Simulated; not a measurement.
# InCl₃ monolayer: how its atoms lie

InCl₃ monolayer; a = 6.311 Å in the plane. Cell and atoms were relaxed with LDA.

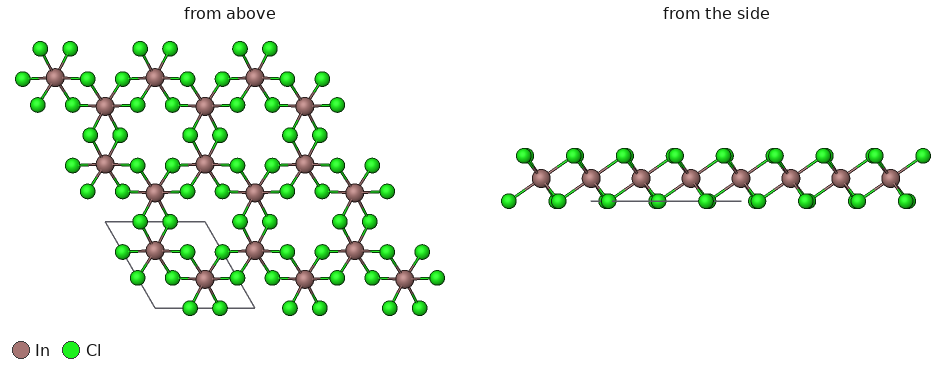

From bottom to top the planes hold Cl, In, Cl, and the layer measures 2.87 Å from the lowest to the highest nuclei. Around each In lie six Cl, at the corners of an octahedron, 2.50 Å away. Seen from above, the upper and lower neighbours of In show at different places, turned by about 60°, which tells the octahedron from a prism.

Measured cost: 41 s on 4 threads of Arm Neoverse V2, shared host (cell relaxation, LDA, InCl3, 8 atoms, k-mesh 6×6×1, cutoff 420 eV).
